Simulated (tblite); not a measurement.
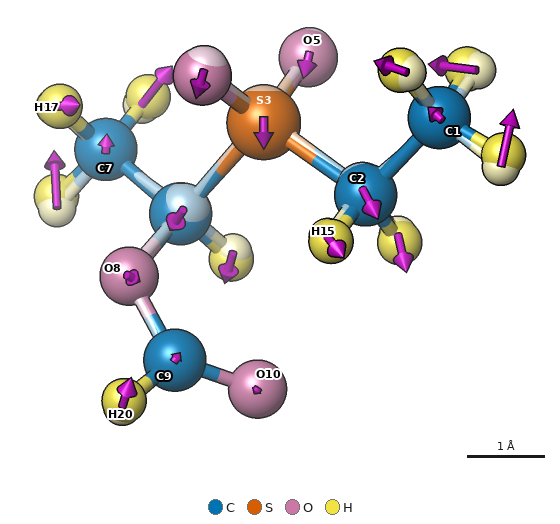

This is a relaxation of C5H10O4S. The starting structure is drawn faded, the final one solid; purple arrows show the displacements, 5 times their true length. The two geometries are superimposed by the best rigid fit.

A ball-and-stick model, seen at a tilt.

Computed with GFN2-xTB geometry optimisation, gas phase in tblite. 

Q: Which element moves most?

A: Hydrogen: up to 0.18 Å, against 0.12 Å for carbon.

Q: What did the optimiser do to the structure, and how much energy did it gain?

A: After 55 geometry steps the energy has fallen by 4.81 kcal/mol. The largest moves after the best rigid fit, 0.18 Å, are those of H atoms. Largest moves by element: H 0.18 Å, C 0.12 Å, S 0.09 Å, O 0.09 Å. Among the contacts that change: C–S 1.772 → 1.827 Å, C–S 1.833 → 1.872 Å, C–O 1.358 → 1.322 Å, C–O 1.443 → 1.410 Å. Among the angles between lasting bonds that change: S–C–O 114.4° → 108.7°, C–C–H 108.3° → 113.9°, C–C–S 111.5° → 106.5°.

The GFN2-xTB geometry optimisation behind this (20 atoms in its input) took 0.62 s of wall time on one thread of Intel Xeon Platinum 8375C, with a peak memory of 0.18 GiB. The host was shared, so the time is rough.
